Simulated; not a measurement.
# CH4BFO: molecular dynamics, part 2 of 2

The plan is to follow the molecule's vibrations and see whether its bonds hold. The start is relaxed first. Runs: 150 steps of 0.5 fs under a Langevin thermostat at 500 K; 150 steps of 0.5 fs under a Langevin thermostat at 1500 K. SMILES of the start: CB(O)F.

RKS LDA/cc-pVDZ. The steps go on from the part before.

**6. Positions and forces**

Extended XYZ, with forces in eV/Å:

```xyz
8
time_fs=9.5 T=175 dE=0.2781
B    -0.018   -0.144   -0.166   -0.353   -0.180   -1.278
F     0.090   -0.249    1.143   -0.113    0.236    1.390
O     1.119   -0.355   -0.877   -1.151    0.411   -1.282
H     1.984   -0.222   -0.485    0.488   -0.127    0.794
C    -1.466    0.042   -0.834    1.893   -0.424    0.904
H    -2.070   -0.786   -0.463   -0.683   -0.336    0.434
H    -1.947    1.001   -0.650   -0.325    0.575    0.511
H    -1.438   -0.071   -1.897    0.244   -0.155   -1.472
8
time_fs=19.0 T=383 dE=0.3572
B    -0.025   -0.123   -0.219    0.032   -0.597    0.041
F     0.082   -0.232    1.135    0.180    0.404   -0.429
O     1.112   -0.362   -0.954   -0.678    0.884    0.736
H     1.818   -0.156   -0.303    0.447   -0.467   -0.167
C    -1.432    0.050   -0.844    1.921   -2.441    0.320
H    -2.060   -0.663   -0.312   -0.513   -0.791    0.249
H    -1.933    0.930   -0.676   -1.260    3.153    0.419
H    -1.407   -0.206   -1.888   -0.129   -0.145   -1.170
8
time_fs=28.0 T=650 dE=0.2337
B    -0.034   -0.162   -0.277   -0.628    0.350    0.460
F     0.051   -0.216    1.086    0.322    0.054   -0.514
O     1.068   -0.336   -1.011    0.637   -0.042    0.286
H     1.785   -0.423   -0.345    0.409   -0.147   -0.242
C    -1.429    0.061   -0.874   -1.096   -1.736   -0.782
H    -2.020   -0.661   -0.205   -0.027    0.801   -0.544
H    -1.834    1.089   -0.728   -0.002   -0.235   -0.118
H    -1.591   -0.355   -1.957    0.384    0.956    1.454
8
time_fs=37.5 T=442 dE=0.4788
B    -0.086   -0.217   -0.277    1.731   -0.121   -0.799
F     0.042   -0.178    1.043    0.067   -0.232    0.908
O     1.037   -0.347   -1.046   -0.309   -0.448   -0.436
H     1.861   -0.792   -0.751   -0.449    0.445    0.474
C    -1.447    0.041   -0.893   -1.965    1.192   -1.507
H    -2.249   -0.443   -0.215    0.651    0.784   -0.890
H    -1.534    1.233   -0.831   -0.221   -1.956    0.005
H    -1.634   -0.222   -2.045    0.494    0.337    2.246
8
time_fs=47.0 T=475 dE=0.5295
B    -0.092   -0.240   -0.309    0.275   -0.181   -0.046
F     0.050   -0.168    1.020    0.035   -0.248    0.399
O     1.025   -0.400   -1.080    0.532   -1.061   -0.449
H     1.853   -0.956   -0.901   -1.641    1.217    0.390
C    -1.482    0.087   -0.960    0.094    1.515   -0.017
H    -2.500   -0.128   -0.512    0.949   -0.473   -0.084
H    -1.470    1.244   -0.792    0.032   -1.046   -0.644
H    -1.439   -0.133   -2.061   -0.275    0.277    0.451
8
time_fs=56.0 T=493 dE=0.3942
B    -0.083   -0.229   -0.334   -2.174    1.193   -0.331
F     0.075   -0.169    1.002    0.000   -0.377   -0.039
O     0.978   -0.428   -1.119    2.189   -1.396    1.173
H     1.740   -0.772   -0.502   -1.351    0.919   -1.396
C    -1.481    0.209   -1.031    2.660    0.807    1.471
H    -2.423   -0.100   -0.630   -1.041   -0.351    0.656
H    -1.405    1.322   -1.052   -0.276    0.184    0.610
H    -1.425    0.074   -2.074   -0.006   -0.978   -2.144
8
time_fs=65.5 T=662 dE=0.4220
B    -0.145   -0.116   -0.381    1.924   -0.738    0.646
F     0.098   -0.217    0.983   -0.809    0.383   -1.160
O     0.953   -0.422   -1.139    1.033    0.477    1.495
H     1.722   -0.394   -0.465   -1.001   -0.413   -1.208
C    -1.396    0.332   -1.110    1.364    0.837    1.289
H    -2.265   -0.044   -0.698   -2.675   -1.018    1.380
H    -1.439    1.413   -0.997   -0.126    0.931   -0.051
H    -1.396    0.076   -2.123    0.291   -0.459   -2.390
8
time_fs=75.0 T=633 dE=0.2911
B    -0.101   -0.075   -0.407   -0.645    0.038    1.188
F     0.101   -0.231    0.930   -0.762    0.442   -0.036
O     0.929   -0.410   -1.134    2.546   -0.353   -1.635
H     1.765   -0.489   -0.619   -0.340   -0.277   -0.041
C    -1.338    0.440   -1.176    0.436   -0.502    0.882
H    -2.224    0.078   -0.667   -1.026   -0.368    0.151
H    -1.353    1.523   -1.002   -0.050    0.581   -0.502
H    -1.269    0.084   -2.222   -0.160    0.440   -0.007
```

On run 1: Against a set 500 K the second half averages 544 K with a spread of 134 K. The bonding pattern survives the run.

**7. Run 2**

150 steps of 0.5 fs under a Langevin thermostat at 1500 K, from the relaxed start.

Contents of input.yaml:

```yaml
crystal:
  periodic: [false, false, false]
  atoms:
    - { symbol: B, position_ang: [-0.029951, -0.193565, -0.173986] }
    - { symbol: F, position_ang: [0.103153, -0.251094, 1.168233] }
    - { symbol: O, position_ang: [1.086061, -0.339683, -0.924735] }
    - { symbol: H, position_ang: [1.874326, -0.470129, -0.356461] }
    - { symbol: C, position_ang: [-1.421867, 0.032166, -0.819886] }
    - { symbol: H, position_ang: [-2.124212, -0.777675, -0.519419] }
    - { symbol: H, position_ang: [-1.874879, 0.978382, -0.447664] }
    - { symbol: H, position_ang: [-1.37573, 0.069697, -1.926681] }
basis:
  gaussian: { orbitals: cc-pVDZ }
hamiltonian:
  xc: lda
md:
  timestep: 0.5
  n_steps: 150
  ensemble: nvt_langevin
  temperature: 1500.0
  initial_velocities: maxwell_boltzmann
  seed: 683723
  friction: 0.001
```

On the command line:

```console
$ dft run input.yaml --threads 1 --pin off --max-ram 2048MiB --backend cpu --events-out ev --progress --plain --runs-dir out
```

The program printed, cut to the lines that bear on the results:

```text
Warning: RAYON_NUM_THREADS=1 ignored (pool sized by the plan → 1); use --threads N
[...]
Functional definition: SPW92
[...]
837 factors; their error is unknown
[...]
mean field -6495.84308364 eV, -238.7178302833 hartree, gradient 3.0e-5 eV, S^2 0.000000; 0 other end points of the search recorded, 0 dependent functions left out
[...]
reference -6495.84311091 eV, -238.7178312855 hartree; 16, 16 occupied and 60, 60 virtual orbitals, 837 factors
md step     0: t =     0.00 fs  T =  1312.5 K  F+E_penalty+E_count = -6495.84308364 eV  E_kin = 1.357230 eV  (25 SCF iters)
[...]
md step    18: t =     9.00 fs  T =   628.2 K  F+E_penalty+E_count = -6495.15312226 eV  E_kin = 0.649629 eV  (28 SCF iters)
[...]
md step    36: t =    18.00 fs  T =   436.5 K  F+E_penalty+E_count = -6495.00520572 eV  E_kin = 0.451410 eV  (26 SCF iters)
[...]
md step    54: t =    27.00 fs  T =   705.0 K  F+E_penalty+E_count = -6495.41118799 eV  E_kin = 0.729009 eV  (28 SCF iters)
[...]
md step    72: t =    36.00 fs  T =   760.5 K  F+E_penalty+E_count = -6495.47655283 eV  E_kin = 0.786442 eV  (28 SCF iters)
md step    73: t =    36.50 fs  T =   803.8 K  F+E_penalty+E_count = -6495.51320762 eV  E_kin = 0.831204 eV  (28 SCF iters)
md step    74: t =    37.00 fs  T =   817.4 K  F+E_penalty+E_count = -6495.51712378 eV  E_kin = 0.845276 eV  (26 SCF iters)
```

**8. More of the same log: dynamics from the start**

Output, continued, cut to the lines that bear on the results:

```text
md step    75: t =    37.50 fs  T =   824.2 K  F+E_penalty+E_count = -6495.49540093 eV  E_kin = 0.852336 eV  (28 SCF iters)
[...]
md step    94: t =    47.00 fs  T =   588.4 K  F+E_penalty+E_count = -6495.30008313 eV  E_kin = 0.608434 eV  (28 SCF iters)
[...]
md step   113: t =    56.50 fs  T =   294.5 K  F+E_penalty+E_count = -6494.89602865 eV  E_kin = 0.304500 eV  (26 SCF iters)
[...]
md step   132: t =    66.00 fs  T =   680.5 K  F+E_penalty+E_count = -6495.22937534 eV  E_kin = 0.703689 eV  (26 SCF iters)
[...]
md step   149: t =    74.50 fs  T =   885.0 K  F+E_penalty+E_count = -6495.48789125 eV  E_kin = 0.915116 eV  (29 SCF iters)
[...]
md step   150: t =    75.00 fs  T =   860.5 K  F+E_penalty+E_count = -6495.48016216 eV  E_kin = 0.889816 eV  (26 SCF iters)
Total energy: -6495.48019022 eV, -238.7044941959 hartree
Atom 0 at    -0.068490    -0.171165    -0.124086 Å, force     0.337713    -0.158689    -0.123432 eV/Å
Atom 1 at    -0.030719    -0.451506     1.198235 Å, force    -0.338091     0.245578     0.003370 eV/Å
Atom 2 at     1.097479    -0.333112    -0.790174 Å, force     2.223350     0.391924     1.411275 eV/Å
Atom 3 at     1.903794    -0.363226    -0.112762 Å, force    -2.166860    -0.205387    -1.689363 eV/Å
Atom 4 at    -1.376097     0.217537    -0.866586 Å, force    -0.605048     0.957189     1.075201 eV/Å
Atom 5 at    -1.953480    -0.693575    -0.930025 Å, force    -0.423918    -1.363415    -0.580047 eV/Å
Atom 6 at    -2.115167     0.702454    -0.119362 Å, force     1.009626     0.282213    -0.978911 eV/Å
Atom 7 at    -1.311806     0.684371    -1.893864 Å, force    -0.036772    -0.149413     0.881907 eV/Å
Dipole moment:     0.085119     0.031687     0.009466 e Å
```

Run time: 2.8 min. Hardware: 1 thread of Arm Neoverse V1, shared host; peak memory 0.12 GiB.

**9. What the atoms did**

One step in 8; energies are changes from step 0:

```csv
time (fs),T (K),potential energy change (meV/atom)
0.0,1312,0.0
4.0,547,96.7
8.0,396,114.8
12.0,788,58.3
16.0,436,105.7
20.0,304,119.2
24.0,842,40.4
28.0,660,61.0
32.0,392,97.7
36.0,761,45.8
40.0,735,52.4
44.0,383,99.0
48.0,551,74.4
52.0,766,53.2
56.0,371,107.6
60.0,631,75.9
64.0,887,47.1
68.0,427,111.1
72.0,500,96.5
75.0,860,45.4
```

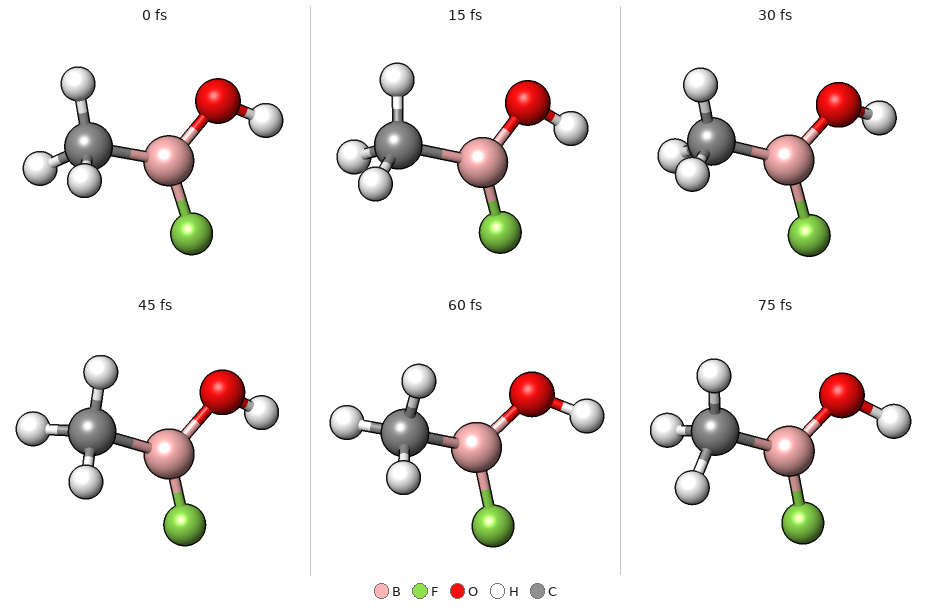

The system at six times, viewed from a chosen angle. Sticks join atoms within a bonding distance in each frame.

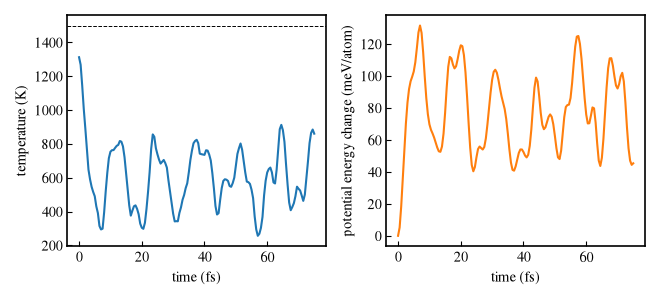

Time series of the run, each on its own scale. The dashed line is the set temperature.

**10. Positions and forces**

Extended XYZ, with forces in eV/Å:

```xyz
8
time_fs=9.5 T=715 dE=0.6089
B    -0.041   -0.095   -0.222    0.641   -0.869    3.389
F     0.105   -0.299    1.173   -0.261    0.629   -1.433
O     1.081   -0.368   -0.889    1.260    0.407   -0.261
H     1.845   -0.440   -0.245   -0.810   -0.097   -0.602
C    -1.429    0.042   -0.791    1.142    1.870   -3.096
H    -1.885   -0.892   -0.594   -1.403   -1.456    0.268
H    -2.049    0.934   -0.763   -0.552    0.439    1.322
H    -1.250    0.171   -1.911   -0.017   -0.922    0.413
8
time_fs=19.0 T=384 dE=0.8839
B    -0.012   -0.054   -0.095   -1.437   -1.140   -4.499
F     0.098   -0.334    1.149    0.086    0.114    3.292
O     1.077   -0.368   -0.880    0.757    0.520    1.544
H     1.812   -0.576   -0.204   -0.841    0.152   -1.198
C    -1.440    0.092   -0.884    2.103    0.038    1.635
H    -1.941   -0.833   -0.674   -0.461   -1.749    0.805
H    -2.174    0.755   -0.359    0.296    0.610   -1.248
H    -1.203   -0.140   -1.944   -0.505    1.455   -0.331
8
time_fs=28.0 T=660 dE=0.4882
B    -0.053   -0.104   -0.167    1.265   -0.997    1.784
F     0.080   -0.365    1.202   -0.741    0.611   -1.318
O     1.072   -0.346   -0.852    1.140   -0.297   -0.621
H     1.820   -0.784   -0.359   -0.834    0.631   -0.108
C    -1.378    0.063   -0.895   -2.409    1.782   -0.024
H    -1.854   -0.928   -0.592   -0.133    0.612   -0.722
H    -2.123    0.902   -0.542    1.136   -1.308    0.260
H    -1.422    0.337   -2.001    0.575   -1.035    0.748
8
time_fs=37.5 T=824 dE=0.3477
B    -0.046   -0.216   -0.167   -0.241    0.185    1.486
F     0.029   -0.370    1.217   -0.259   -0.006   -1.492
O     1.087   -0.317   -0.859    1.896   -1.423    0.359
H     1.780   -0.832   -0.318   -0.909    1.129   -0.743
C    -1.376    0.085   -0.888   -1.413   -0.083    0.008
H    -1.970   -0.942   -0.858    0.567    1.780    0.105
H    -1.921    0.930   -0.287    0.329   -1.368   -0.968
H    -1.282    0.365   -2.000    0.029   -0.214    1.245
8
time_fs=47.0 T=588 dE=0.5430
B    -0.042   -0.301   -0.088   -0.293    0.647   -4.289
F    -0.025   -0.366    1.193    0.447   -0.456    2.546
O     1.124   -0.321   -0.871    0.448   -0.877    2.729
H     1.914   -0.566   -0.242   -1.546    0.608   -1.382
C    -1.382    0.100   -0.876   -0.353   -1.574    0.502
H    -2.265   -0.641   -1.071    1.538    0.410    0.388
H    -1.900    0.814   -0.191    0.213    0.588   -0.624
H    -1.019    0.407   -1.880   -0.454    0.655    0.130
8
time_fs=56.0 T=371 dE=0.8605
B    -0.053   -0.325   -0.191    0.086    0.773    3.448
F    -0.046   -0.380    1.227    0.322   -0.280   -1.889
O     1.118   -0.345   -0.831    1.805    0.361    0.208
H     1.953   -0.158   -0.278   -1.605   -0.699   -0.627
C    -1.360    0.102   -0.836   -0.262   -1.491   -1.139
H    -2.163   -0.639   -1.083    0.424    0.371   -0.066
H    -1.789    0.973   -0.431   -1.325    1.247    2.466
H    -1.063    0.740   -1.646    0.554   -0.282   -2.401
8
time_fs=65.5 T=812 dE=0.4871
B    -0.065   -0.275   -0.116    0.093    0.418   -1.725
F    -0.045   -0.412    1.200   -0.011   -0.078    0.923
O     1.108   -0.361   -0.809    1.683    1.191    1.715
H     1.862   -0.024   -0.170   -1.513   -1.282   -1.421
C    -1.367    0.179   -0.864    1.048   -1.174    0.595
H    -2.004   -0.672   -1.104   -0.711   -0.651    0.340
H    -1.817    0.799   -0.080   -0.733    0.654   -0.332
H    -1.152    0.555   -1.868    0.144    0.922   -0.094
8
time_fs=75.0 T=860 dE=0.3629
B    -0.069   -0.171   -0.124    0.338   -0.159   -0.123
F    -0.031   -0.452    1.198   -0.338    0.246    0.003
O     1.097   -0.333   -0.790    2.223    0.392    1.411
H     1.904   -0.363   -0.113   -2.167   -0.205   -1.689
C    -1.376    0.217   -0.867   -0.605    0.957    1.075
H    -1.954   -0.694   -0.930   -0.424   -1.363   -0.580
H    -2.115    0.703   -0.119    1.010    0.282   -0.979
H    -1.312    0.684   -1.894   -0.037   -0.149    0.882
```

On run 2: Against a set 1500 K the second half averages 607 K with a spread of 157 K; 76 meV/atom has gone into potential energy, and a thermostat that acts over some 1000 fs has not made it up in 75 fs. The bonds all hold.

**11. What came out**

The summary covers parts 1 to 2.

| quantity | value |
| --- | --- |
| relaxation of the start | 14 moves, 0.665 eV lower |
| run 1: length | 150 steps of 0.5 fs |
| run 1: temperature, first and last step | 438 and 633 K |
| run 1: temperature, second half | mean 544 K, from 310 to 957 K |
| run 1: potential energy, second half | +54 meV/atom from this run's first step |
| run 1: bonds formed or broken | 0 |
| run 2: length | 150 steps of 0.5 fs |
| run 2: temperature, first and last step | 1312 and 860 K |
| run 2: temperature, second half | mean 607 K, from 256 to 913 K |
| run 2: potential energy, second half | +76 meV/atom from this run's first step |
| run 2: bonds formed or broken | 0 |

Mean temperatures of the second halves: 544 K, 607 K. No bond formed or broke in any run. Averages from a run of 75 fs with 8 atoms are rough. The nuclei move classically, without zero-point motion, which matters most for hydrogen.
